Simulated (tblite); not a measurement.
C8H7N3Si: geometry relaxation

The run: geometry relaxation of C8H7N3Si, SMILES C#Cc1ccc2[nH]nnc2c1[SiH3]. Method and program: GFN2-xTB geometry optimisation, gas phase (tblite 0.8.0).

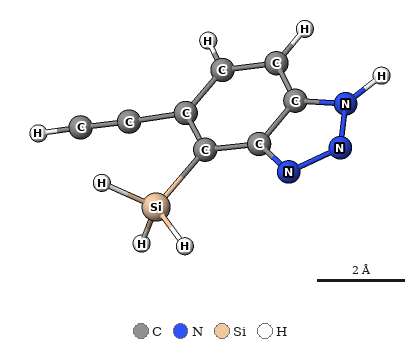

Figure 1. The structure as given in the input (ball-and-stick view, seen at a tilt). Bond lengths as drawn: C–C 1.22 to 1.44 Å, C–H 1.06 to 1.09 Å, C–N 1.34 to 1.36 Å, C–Si 1.84 Å, H–N 1.06 Å, H–Si 1.46 to 1.49 Å and N–N 1.33 to 1.34 Å.

The input
```
{"job": {"kind": "relax", "xc": "GFN2-xTB", "basis": "xTB"}, "charge": 0, "multiplicity": 1}
C      3.561300    -0.654900     0.383300
C      2.353100    -0.648900     0.237700
C      0.919400    -0.655700     0.110400
C      0.189900    -1.830500     0.050200
C     -1.186400    -1.789500    -0.068100
C     -1.856200    -0.563300    -0.164800
N     -3.172800    -0.252500    -0.299700
N     -3.260600     1.085100    -0.324900
N     -2.040600     1.600400    -0.219100
C     -1.137600     0.616800    -0.109600
C      0.236300     0.553800     0.018500
Si     1.219700     2.106400     0.089200
H      4.614200    -0.641400     0.499500
H      0.699900    -2.788900     0.122200
H     -1.748400    -2.724600    -0.110600
H     -3.974200    -0.945900    -0.348500
H      1.986600     2.190500     1.331900
H      0.386100     3.286400    -0.178400
H      2.200700     2.066000    -1.026800
```

The first line tells a small driver script what to run in tblite; the rest is the geometry in Å.

Launch command:
```bash
OMP_NUM_THREADS=1 python <driver script> task.json out
```

The program's output
```
step      E/eV     max force
  0    -845.75326    2.913
  1    -846.00766    2.744
  2    -846.00685    4.275
  3    -846.13569    0.801
  4    -846.17375    0.727
  5    -846.21471    1.051
  6    -846.23871    0.442
  7    -846.25072    0.229
  8    -846.25816    0.257
  9    -846.26282    0.166
 10    -846.26684    0.165
 11    -846.26978    0.115
 12    -846.27170    0.131
 13    -846.27289    0.075
 14    -846.27373    0.074
 15    -846.27442    0.066
 16    -846.27513    0.067
 17    -846.27594    0.080
 18    -846.27674    0.079
 19    -846.27735    0.051
 20    -846.27781    0.047
 21    -846.27825    0.058
 22    -846.27874    0.075
 23    -846.27926    0.068
 24    -846.27985    0.061
 25    -846.28062    0.073
 26    -846.28166    0.084
 27    -846.28272    0.085
 28    -846.28339    0.053
 29    -846.28373    0.041
 30    -846.28401    0.056
 31    -846.28440    0.068
 32    -846.28480    0.052
 33    -846.28505    0.046
 34    -846.28518    0.044
 35    -846.28528    0.038
 36    -846.28540    0.029
 37    -846.28552    0.022
 38    -846.28559    0.018
 39    -846.28564    0.015
 40    -846.28568    0.014
 41    -846.28571    0.014
 42    -846.28574    0.012
 43    -846.28577    0.013
 44    -846.28581    0.017
 45    -846.28586    0.017
 46    -846.28589    0.014
 47    -846.28593    0.016
 48    -846.28597    0.017
 49    -846.28601    0.016
 50    -846.28604    0.014
 51    -846.28607    0.011
 52    -846.28609    0.012
 53    -846.28610    0.008
```

Trajectory as extended XYZ (Å, eV, eV/Å), 12 of the 54 frames kept, from step=0 to step=53
```
19
Properties=species:S:1:pos:R:3:forces:R:3 step=0 energy=-845.75326
C     3.5613   -0.6549    0.3833   -1.4020  -0.0070  -0.1720
C     2.3531   -0.6489    0.2377    0.7680  -0.0850   0.2040
C     0.9194   -0.6557    0.1104    0.4630   0.7960  -0.0980
C     0.1899   -1.8305    0.0502   -0.6940  -0.9320   0.0650
C    -1.1864   -1.7895   -0.0681   -0.2490  -0.7440  -0.1250
C    -1.8562   -0.5633   -0.1648   -0.0390  -2.8820   0.1080
N    -3.1728   -0.2525   -0.2997   -0.3080  -0.5060   0.0570
N    -3.2606    1.0851   -0.3249    2.2460   0.7630   0.1530
N    -2.0406    1.6004   -0.2191   -2.8840   0.3460  -0.2220
C    -1.1376    0.6168   -0.1096   -0.3500  -0.3590  -0.1080
C     0.2363    0.5538    0.0185    1.0210   0.5200   0.2280
Si    1.2197    2.1064    0.0892    0.8630   1.4410  -0.5540
H     4.6142   -0.6414    0.4995   -0.4010  -0.0280  -0.0630
H     0.6999   -2.7889    0.1222   -0.1660   0.1780  -0.0390
H    -1.7484   -2.7246   -0.1106    0.1340   0.2660   0.0240
H    -3.9742   -0.9459   -0.3485    1.2260   1.4940   0.0490
H     1.9866    2.1905    1.3319   -0.1070   0.0010   0.0860
H     0.3861    3.2864   -0.1784    0.0120  -0.2040   0.2110
H     2.2007    2.0660   -1.0268   -0.1330  -0.0600   0.1970
19
Properties=species:S:1:pos:R:3:forces:R:3 step=5 energy=-846.21471
C     3.5225   -0.6562    0.3782    0.6620  -0.0080   0.0730
C     2.3328   -0.6586    0.2447   -1.0470   0.0170  -0.0890
C     0.9071   -0.6301    0.1024   -0.0050  -0.0310   0.0500
C     0.1827   -1.8416    0.0568   -0.1190   0.0300  -0.0320
C    -1.1867   -1.8519   -0.0742   -0.0970  -0.2040   0.0050
C    -1.8432   -0.6342   -0.1585    0.0360  -0.0070  -0.0010
N    -3.1424   -0.2561   -0.2919    0.0250  -0.2980   0.0150
N    -3.2307    1.0795   -0.3240    0.4140   0.0080   0.0560
N    -2.0741    1.5850   -0.2192    0.0930   0.1410  -0.0090
C    -1.1406    0.5871   -0.1126    0.1790   0.0240   0.0480
C     0.2543    0.6020    0.0263    0.1310   0.1130  -0.0320
Si    1.2709    2.1852    0.0653   -0.1110  -0.0480  -0.0200
H     4.5738   -0.6452    0.4934   -0.3160  -0.0470  -0.0420
H     0.6973   -2.7884    0.1207    0.1390   0.0510   0.0150
H    -1.7601   -2.7640   -0.1102    0.0900  -0.1680   0.0070
H    -3.9410   -0.8627   -0.3495   -0.2060   0.0670  -0.0330
H     1.9807    2.1977    1.3425    0.0100   0.1160   0.0550
H     0.3715    3.2969   -0.1625   -0.0810   0.1880   0.0770
H     2.2153    2.0648   -1.0352    0.2040   0.0560  -0.1440
19
Properties=species:S:1:pos:R:3:forces:R:3 step=10 energy=-846.26684
C     3.4873   -0.6596    0.3743    0.0030  -0.0270   0.0060
C     2.2932   -0.6627    0.2471    0.0140  -0.0820   0.0110
C     0.8849   -0.6338    0.1065    0.0060   0.0510  -0.0250
C     0.1710   -1.8483    0.0553    0.0570  -0.0270   0.0370
C    -1.1955   -1.8809   -0.0736    0.0210   0.0110  -0.0010
C    -1.8317   -0.6505   -0.1555   -0.0470  -0.0480   0.0120
N    -3.1291   -0.2683   -0.2880    0.0030   0.1650   0.0050
N    -3.1953    1.0749   -0.3185   -0.0860   0.0440  -0.0120
N    -2.0415    1.5795   -0.2169   -0.0190  -0.0980   0.0060
C    -1.1208    0.5767   -0.1084   -0.0650  -0.0910  -0.0300
C     0.2676    0.6114    0.0213   -0.0380  -0.0190  -0.0080
Si    1.2747    2.2039    0.0509   -0.0050  -0.0100  -0.0090
H     4.5298   -0.6556    0.4866    0.0210  -0.0250  -0.0040
H     0.7231   -2.7725    0.1232    0.0540  -0.0420   0.0080
H    -1.7479   -2.8058   -0.1098   -0.0030  -0.0470  -0.0080
H    -3.9623   -0.8335   -0.3549    0.0900   0.0700   0.0040
H     1.9758    2.2259    1.3430   -0.0410   0.0900  -0.0830
H     0.3634    3.3264   -0.1423    0.0560  -0.0060   0.0390
H     2.2434    2.0821   -1.0478   -0.0210   0.0910   0.0530
19
Properties=species:S:1:pos:R:3:forces:R:3 step=14 energy=-846.27373
C     3.4827   -0.6656    0.3747    0.0240  -0.0300   0.0040
C     2.2889   -0.6745    0.2488    0.0440  -0.0060  -0.0010
C     0.8825   -0.6360    0.1053    0.0130  -0.0290   0.0020
C     0.1727   -1.8533    0.0591   -0.0110  -0.0050  -0.0030
C    -1.1949   -1.8875   -0.0726   -0.0160  -0.0120   0.0010
C    -1.8380   -0.6577   -0.1542    0.0160   0.0050  -0.0080
N    -3.1313   -0.2580   -0.2868    0.0150  -0.0500   0.0080
N    -3.1939    1.0829   -0.3180    0.0130  -0.0220   0.0040
N    -2.0350    1.5751   -0.2165   -0.0030   0.0420  -0.0130
C    -1.1233    0.5658   -0.1109    0.0090   0.0380   0.0020
C     0.2644    0.6072    0.0174    0.0160  -0.0130  -0.0070
Si    1.2686    2.2021    0.0456   -0.0170   0.0160  -0.0050
H     4.5249   -0.6634    0.4847    0.0440  -0.0310   0.0040
H     0.7373   -2.7726    0.1255   -0.0430  -0.0010   0.0070
H    -1.7414   -2.8173   -0.1109   -0.0060  -0.0080  -0.0010
H    -3.9606   -0.8223   -0.3559   -0.0740  -0.0050  -0.0040
H     1.9694    2.2485    1.3311    0.0030   0.0390   0.0190
H     0.3708    3.3332   -0.1319   -0.0240   0.0270   0.0000
H     2.2464    2.1027   -1.0422   -0.0030   0.0460  -0.0090
19
Properties=species:S:1:pos:R:3:forces:R:3 step=19 energy=-846.27735
C     3.4925   -0.6820    0.3767    0.0070  -0.0210  -0.0040
C     2.2983   -0.6847    0.2490   -0.0350   0.0010  -0.0060
C     0.8885   -0.6429    0.1050    0.0060   0.0340  -0.0020
C     0.1709   -1.8570    0.0605    0.0190   0.0170  -0.0010
C    -1.1972   -1.8914   -0.0721    0.0220   0.0180  -0.0030
C    -1.8380   -0.6602   -0.1554   -0.0130  -0.0070   0.0030
N    -3.1331   -0.2616   -0.2843   -0.0020   0.0220  -0.0080
N    -3.1930    1.0797   -0.3173    0.0210   0.0150  -0.0040
N    -2.0345    1.5742   -0.2201    0.0270  -0.0400   0.0060
C    -1.1211    0.5645   -0.1135    0.0080  -0.0420  -0.0110
C     0.2694    0.6019    0.0132    0.0010   0.0250   0.0030
Si    1.2612    2.2094    0.0433   -0.0080   0.0130   0.0180
H     4.5366   -0.6817    0.4850   -0.0260  -0.0330   0.0000
H     0.7300   -2.7783    0.1302   -0.0100  -0.0270   0.0060
H    -1.7408   -2.8239   -0.1117   -0.0020   0.0390   0.0070
H    -3.9737   -0.8122   -0.3565    0.0480  -0.0130   0.0120
H     1.9642    2.2768    1.3283   -0.0120   0.0000   0.0050
H     0.3652    3.3448   -0.1262   -0.0360  -0.0160  -0.0100
H     2.2447    2.1336   -1.0416   -0.0150   0.0160  -0.0120
19
Properties=species:S:1:pos:R:3:forces:R:3 step=24 energy=-846.27985
C     3.4952   -0.7025    0.3759   -0.0170  -0.0080  -0.0040
C     2.3011   -0.6895    0.2479    0.0250   0.0090   0.0040
C     0.8933   -0.6410    0.1038   -0.0070  -0.0350  -0.0020
C     0.1751   -1.8558    0.0609   -0.0240  -0.0200   0.0020
C    -1.1925   -1.8898   -0.0724   -0.0260  -0.0030   0.0040
C    -1.8373   -0.6625   -0.1569    0.0400   0.0320  -0.0100
N    -3.1308   -0.2602   -0.2850    0.0280   0.0120  -0.0010
N    -3.1845    1.0822   -0.3179   -0.0270  -0.0060  -0.0040
N    -2.0236    1.5699   -0.2219   -0.0290   0.0380  -0.0100
C    -1.1154    0.5576   -0.1175    0.0100   0.0570   0.0110
C     0.2739    0.6032    0.0112    0.0220  -0.0230   0.0000
Si    1.2526    2.2201    0.0452   -0.0010   0.0030  -0.0110
H     4.5382   -0.7097    0.4854    0.0090  -0.0340   0.0010
H     0.7208   -2.7858    0.1357    0.0430   0.0430  -0.0010
H    -1.7411   -2.8177   -0.1093    0.0050  -0.0410   0.0070
H    -3.9701   -0.8133   -0.3524    0.0300   0.0100   0.0060
H     1.9559    2.2960    1.3303   -0.0200  -0.0110  -0.0090
H     0.3444    3.3463   -0.1262   -0.0310  -0.0240   0.0000
H     2.2351    2.1617   -1.0441   -0.0290   0.0010   0.0170
19
Properties=species:S:1:pos:R:3:forces:R:3 step=29 energy=-846.28373
C     3.4998   -0.7436    0.3734    0.0150  -0.0060   0.0060
C     2.3067   -0.6984    0.2465   -0.0050  -0.0310  -0.0020
C     0.8992   -0.6442    0.1009    0.0060   0.0220   0.0110
C     0.1771   -1.8578    0.0631    0.0180   0.0170   0.0000
C    -1.1902   -1.8888   -0.0715    0.0210   0.0100   0.0090
C    -1.8239   -0.6556   -0.1620   -0.0170  -0.0070   0.0150
N    -3.1164   -0.2531   -0.2874   -0.0150  -0.0100   0.0000
N    -3.1737    1.0881   -0.3210    0.0010  -0.0020  -0.0040
N    -2.0126    1.5773   -0.2278   -0.0040  -0.0060   0.0010
C    -1.1035    0.5647   -0.1227   -0.0090  -0.0100  -0.0080
C     0.2856    0.6025    0.0076   -0.0130   0.0150  -0.0060
Si    1.2321    2.2370    0.0466    0.0010   0.0010  -0.0060
H     4.5421   -0.7752    0.4863    0.0060  -0.0150  -0.0030
H     0.7247   -2.7855    0.1452    0.0350   0.0170  -0.0060
H    -1.7398   -2.8179   -0.1017    0.0050   0.0280   0.0020
H    -3.9502   -0.8137   -0.3426   -0.0370   0.0130  -0.0130
H     1.9324    2.3250    1.3310   -0.0050  -0.0100   0.0080
H     0.2924    3.3366   -0.1262   -0.0240  -0.0150   0.0130
H     2.2086    2.2119   -1.0452    0.0210  -0.0150  -0.0170
19
Properties=species:S:1:pos:R:3:forces:R:3 step=34 energy=-846.28518
C     3.5035   -0.7607    0.3740   -0.0030  -0.0090   0.0000
C     2.3106   -0.7076    0.2461    0.0090   0.0430   0.0040
C     0.9033   -0.6398    0.1022    0.0040   0.0070  -0.0110
C     0.1826   -1.8537    0.0646    0.0010   0.0080   0.0060
C    -1.1847   -1.8852   -0.0681   -0.0090  -0.0020   0.0010
C    -1.8225   -0.6542   -0.1601   -0.0010  -0.0010  -0.0010
N    -3.1158   -0.2526   -0.2878   -0.0050   0.0030   0.0080
N    -3.1720    1.0890   -0.3235   -0.0040  -0.0020  -0.0040
N    -2.0112    1.5785   -0.2310    0.0010  -0.0090  -0.0090
C    -1.1019    0.5660   -0.1251   -0.0040  -0.0060   0.0110
C     0.2877    0.6055    0.0050    0.0040   0.0000   0.0030
Si    1.2263    2.2438    0.0442    0.0000  -0.0030  -0.0010
H     4.5456   -0.8049    0.4854    0.0010  -0.0150  -0.0030
H     0.7376   -2.7774    0.1461   -0.0100   0.0060  -0.0060
H    -1.7371   -2.8118   -0.0981    0.0110  -0.0150   0.0040
H    -3.9533   -0.8086   -0.3434    0.0020   0.0080  -0.0070
H     1.9215    2.3312    1.3325   -0.0020  -0.0030  -0.0120
H     0.2659    3.3272   -0.1217    0.0070  -0.0050   0.0050
H     2.2040    2.2246   -1.0488   -0.0020  -0.0040   0.0110
19
Properties=species:S:1:pos:R:3:forces:R:3 step=39 energy=-846.28564
C     3.5050   -0.7689    0.3743   -0.0040  -0.0020  -0.0030
C     2.3130   -0.6994    0.2465    0.0000  -0.0050  -0.0050
C     0.9054   -0.6360    0.1012   -0.0050   0.0000   0.0100
C     0.1845   -1.8500    0.0656    0.0040  -0.0020  -0.0070
C    -1.1832   -1.8847   -0.0662    0.0070  -0.0010   0.0040
C    -1.8234   -0.6548   -0.1584    0.0000  -0.0010   0.0070
N    -3.1165   -0.2521   -0.2860    0.0010  -0.0040  -0.0040
N    -3.1718    1.0891   -0.3259   -0.0020   0.0020  -0.0030
N    -2.0106    1.5777   -0.2338   -0.0040   0.0110   0.0010
C    -1.1024    0.5651   -0.1241   -0.0050   0.0080  -0.0060
C     0.2870    0.6071    0.0047   -0.0090   0.0010  -0.0020
Si    1.2238    2.2450    0.0431   -0.0020   0.0040   0.0010
H     4.5471   -0.8194    0.4843   -0.0010  -0.0070   0.0000
H     0.7398   -2.7734    0.1446    0.0000  -0.0040   0.0000
H    -1.7321   -2.8137   -0.0954    0.0110  -0.0030   0.0050
H    -3.9553   -0.8054   -0.3460   -0.0030  -0.0090  -0.0020
H     1.9182    2.3322    1.3306    0.0100  -0.0010   0.0070
H     0.2587    3.3235   -0.1187    0.0020   0.0150  -0.0030
H     2.2030    2.2272   -1.0476    0.0010  -0.0010   0.0000
19
Properties=species:S:1:pos:R:3:forces:R:3 step=43 energy=-846.28577
C     3.5048   -0.7714    0.3737    0.0000  -0.0020  -0.0020
C     2.3131   -0.6977    0.2456   -0.0050  -0.0070   0.0030
C     0.9051   -0.6345    0.1024    0.0030   0.0050  -0.0120
C     0.1858   -1.8493    0.0648   -0.0030   0.0050   0.0110
C    -1.1820   -1.8843   -0.0649   -0.0020   0.0040  -0.0010
C    -1.8237   -0.6547   -0.1568    0.0010   0.0020  -0.0090
N    -3.1170   -0.2525   -0.2864   -0.0010  -0.0020   0.0000
N    -3.1728    1.0890   -0.3273   -0.0050  -0.0080  -0.0010
N    -2.0121    1.5786   -0.2347   -0.0050  -0.0110  -0.0060
C    -1.1037    0.5660   -0.1247    0.0040  -0.0020   0.0100
C     0.2856    0.6081    0.0046    0.0060   0.0060   0.0060
Si    1.2228    2.2463    0.0436    0.0020   0.0040   0.0050
H     4.5468   -0.8250    0.4839   -0.0050  -0.0050  -0.0020
H     0.7404   -2.7732    0.1440    0.0040   0.0050  -0.0030
H    -1.7280   -2.8149   -0.0935   -0.0020   0.0040   0.0030
H    -3.9555   -0.8064   -0.3473    0.0040  -0.0030   0.0000
H     1.9196    2.3319    1.3310   -0.0010   0.0000  -0.0050
H     0.2581    3.3260   -0.1186    0.0110   0.0040   0.0000
H     2.2028    2.2272   -1.0470   -0.0050   0.0000   0.0040
19
Properties=species:S:1:pos:R:3:forces:R:3 step=48 energy=-846.28597
C     3.5039   -0.7774    0.3720   -0.0040  -0.0030  -0.0010
C     2.3125   -0.6976    0.2448    0.0090   0.0090  -0.0020
C     0.9051   -0.6306    0.1012   -0.0020  -0.0020   0.0110
C     0.1871   -1.8461    0.0664    0.0020   0.0010  -0.0090
C    -1.1804   -1.8829   -0.0627    0.0010  -0.0070   0.0010
C    -1.8236   -0.6546   -0.1565    0.0020  -0.0040   0.0050
N    -3.1173   -0.2548   -0.2871    0.0020  -0.0050  -0.0050
N    -3.1753    1.0861   -0.3306    0.0030   0.0020  -0.0010
N    -2.0154    1.5774   -0.2373    0.0020   0.0090   0.0040
C    -1.1050    0.5670   -0.1236   -0.0040   0.0030  -0.0050
C     0.2845    0.6117    0.0063   -0.0060  -0.0040  -0.0040
Si    1.2216    2.2499    0.0456    0.0020  -0.0050  -0.0060
H     4.5453   -0.8375    0.4825    0.0040  -0.0030  -0.0010
H     0.7431   -2.7695    0.1427    0.0020   0.0100   0.0050
H    -1.7233   -2.8151   -0.0893   -0.0170   0.0000  -0.0010
H    -3.9549   -0.8097   -0.3492   -0.0010  -0.0110   0.0000
H     1.9213    2.3325    1.3309    0.0000   0.0040   0.0070
H     0.2604    3.3321   -0.1179    0.0040   0.0050   0.0040
H     2.2006    2.2284   -1.0454    0.0010   0.0020  -0.0040
19
Properties=species:S:1:pos:R:3:forces:R:3 step=53 energy=-846.28610
C     3.5035   -0.7827    0.3706    0.0020  -0.0010   0.0000
C     2.3126   -0.6950    0.2439   -0.0050   0.0020   0.0020
C     0.9048   -0.6277    0.1022   -0.0010   0.0010  -0.0040
C     0.1879   -1.8438    0.0661    0.0000  -0.0040   0.0060
C    -1.1797   -1.8831   -0.0613    0.0000   0.0040  -0.0010
C    -1.8233   -0.6550   -0.1557   -0.0010   0.0030  -0.0020
N    -3.1174   -0.2572   -0.2889   -0.0010   0.0010   0.0010
N    -3.1771    1.0839   -0.3332   -0.0030  -0.0020   0.0000
N    -2.0179    1.5770   -0.2385   -0.0030  -0.0040   0.0000
C    -1.1064    0.5678   -0.1235    0.0010   0.0000   0.0000
C     0.2830    0.6140    0.0070    0.0010   0.0020   0.0000
Si    1.2214    2.2516    0.0465    0.0020   0.0020   0.0010
H     4.5448   -0.8472    0.4808   -0.0010   0.0000  -0.0030
H     0.7463   -2.7653    0.1433    0.0030  -0.0070   0.0030
H    -1.7244   -2.8147   -0.0865    0.0030   0.0050  -0.0020
H    -3.9534   -0.8148   -0.3505    0.0030   0.0020  -0.0010
H     1.9220    2.3339    1.3318   -0.0030   0.0000  -0.0010
H     0.2643    3.3377   -0.1160    0.0010  -0.0010   0.0040
H     2.1993    2.2298   -1.0454    0.0030  -0.0010  -0.0040
```

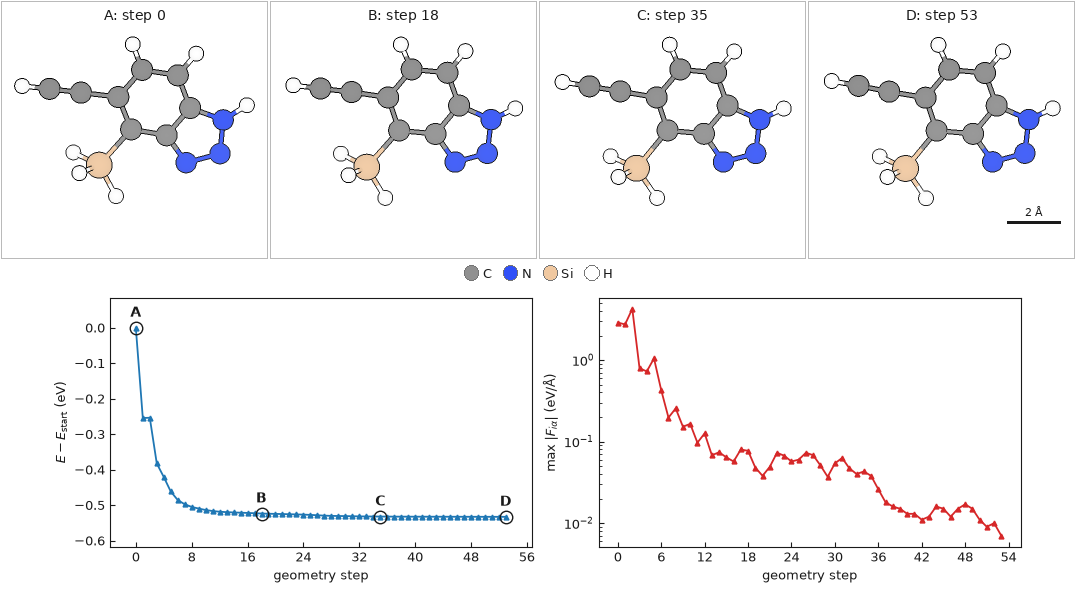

Figure 2. Frames of the relaxation (ball-and-stick view, seen at a tilt) above the curves, on which the letters mark them (steps are counted from 0).

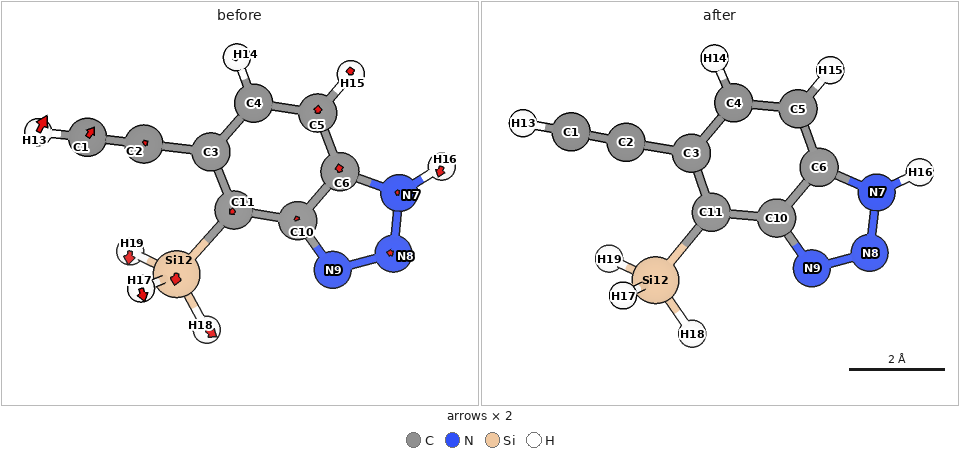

Figure 3. Before (left) and after (right) the relaxation, at one scale (ball-and-stick view, seen at a tilt). The red arrows give the displacements, magnified 2 times. The atom that moves furthest after the best rigid fit is H13 (0.22 Å). By element the largest moves are H 0.22 Å, Si 0.15 Å, C 0.14 Å, N 0.08 Å. Distances before and after: N8–N9 1.329 → 1.263 Å, N7–H16 1.061 → 1.007 Å, C11–Si12 1.839 → 1.888 Å, C6–C10 1.383 → 1.418 Å. Among the angles that change: C3–C11–C10 122.3° → 114.9°, H18–Si12–H19 105.0° → 111.5°, N8–N7–H16 127.0° → 120.9°. Over 53 geometry steps the energy falls by 0.533 eV. The largest force component goes from 2.9 to 0.007 eV/Å. (Atoms are counted from 1 in the order of the input.)

Results in brief

```csv
quantity,value
outcome,converged
total energy,−846.2861 eV
hardware,"1 CPU thread, shared host"
wall time,0.88 s
peak memory,0.18 GiB
```

Hardware used: one thread of Arm Neoverse N1. The machine was shared with other jobs.
